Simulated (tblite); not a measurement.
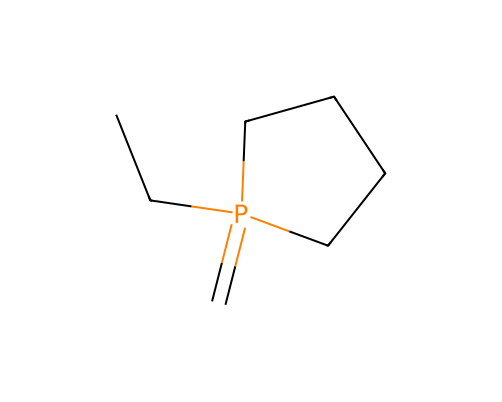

Source: calculation with tblite.

Skeletal drawing of a molecule.

> Write the SMILES.

C=P1(CC)CCCC1

> Give the formula, hydrogens included.

C7H15P.

> An optimisation with GFN2-xTB gave a structure of which point group?

C1. Other conformers may differ.

Cost: the GFN2-xTB harmonic vibrations run behind this (23 atoms in its input) took 1 s on one thread of Arm Neoverse V1, with a peak memory of 0.18 GiB. The host was shared, so the time is rough.
